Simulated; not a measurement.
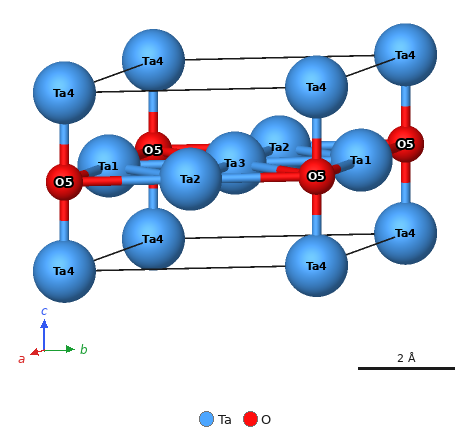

The structure (ball-and-stick view of the cell of the calculation, seen slightly off an axis; atoms are numbered from 1 in the order of the input). Near neighbours in the crystal (not all of them lie inside the picture): Ta has 2 O at 2.69 Å and 4 Ta at 2.69 Å; Ta has 2 O at 1.89 Å; O has 8 Ta at 1.89 to 2.69 Å.

## Ta4O: single-point calculation

Ta4O (P6/mmm, 5 atoms in the cell), set up with DFT, PBE, plane waves, PAW.

The structure was made by a generator, so it may or may not be a known phase.

**The input**
```yaml
crystal:
  lattice:
    - [5.3732782742, 0.0, 0.0]
    - [-2.6866391371, 4.6533954871, 0.0]
    - [0.0, 0.0, 3.784082442]
  atoms:
    - { symbol: Ta, position: [0.5, 0.0, 0.5] }
    - { symbol: Ta, position: [0.0, 0.5, 0.5] }
    - { symbol: Ta, position: [0.5, 0.5, 0.5] }
    - { symbol: Ta, position: [0.0, 0.0, 0.0] }
    - { symbol: O, position: [0.0, 0.0, 0.5] }
  symmetry: { detect: false }
basis:
  ecutwfc: 420
kpoints:
  mp_grid: { grid: [18, 18, 15] }
hamiltonian:
  xc: pbe
scf:
  occupations: { method: gaussian, width: 0.1 }
output:
  forces: true
  eigenvalues: true
  stress: true
```

Run on 1 thread of AMD EPYC (Zen 5), 192 GiB of memory available, shared host.

Command:
```bash
dft run input.yaml --threads 1 --pin off --max-ram 2560MiB --backend cpu --events-out ev --progress --plain --runs-dir out
```

**The program's output**
```
Engine: dft, x86_64-unknown-linux-gnu
Pseudopotentials: kind: paw
Pseudopotential: Ta, paw, valence charge 13, recommended cutoff 420 eV (normal), Ta.paw
Pseudopotential: O, paw, valence charge 6, recommended cutoff 420 eV (normal), O.paw
Functional definition: PBE
  parameter kappa = 0.804
  parameter beta = 0.06672455060314922
  exchange = pbe_x(kappa = kappa, mu = beta*pi^2/3)
  correlation = pbe_c(beta = beta)
name one with --spill-dir DIR, on a local disk that has 862.1 MiB free on top of a fifth of its size, which is kept free (a 1 TiB disk: 205.65 GiB free)
with nothing else changed it takes a maximum of at least 2.93 GiB, with nothing to spare, and 3.23 GiB leaves up to a tenth: --max-ram 3.23GiB where that set the maximum, else more of the term that did, and with no share typed, where 3.23 GiB is over 0.88 of the host's memory or its container's limit, a share of 0.88 or more that holds the maximum too (--max-ram-frac F), where one does; The budget is ten elevenths of this run's memory maximum, which was set by `override`, `--max-ram`. Only more of that lifts it, as far as the next of its terms, where there is one: `probe`, the memory found free on the host or within its container's limit (plus what this process already holds); `hard-limit-fraction`, `--max-ram-frac`'s share of the host's memory or its container's limit, at most the whole. Or run on fewer --threads (every phase holds memory for each worker), or reduce the deck (k-points, bands, cutoff, basis.xc_grid; a resume cannot: its deck is fixed); --dry-run prints the memory plan (there is none under scf.eigensolver.kind: dense, nor of a phonons: deck that is refused for the q-mesh of its integrals; under relax.cell it leaves out what runs after the relaxation; the manual's page Python interface lists what else it leaves out, under The engine at run.memory_plan())
```

**Outcome**

| quantity | value |
| --- | --- |
| outcome | refused by the program |
| space group (tolerance 0.01 Å) | P6/mmm (191) |

**What went wrong**

Settings chosen away from the usual ones: kpoints.mp_grid.grid set to [18, 18, 15] (from [12, 12, 10]); crystal.symmetry set to {"detect": false}. The program refused the input: “memory limit exceeded: the `cold-start seed` phase needs 2.93 GiB against the run's memory maximum of 2.50 GiB; largest carriers: wavefunctions 2.35 GiB, unmodelled-tail allowance 0.28 GiB, plane-wave basis 0.28 GiB, ion tables 0.03 GiB, trial-orbital tables 0.00 GiB …”

The run behind this (5 atoms in its input) lasted 25 s of wall time on one thread of AMD EPYC 9R45 (Zen 5). The machine was shared with other jobs. The program was a development build.
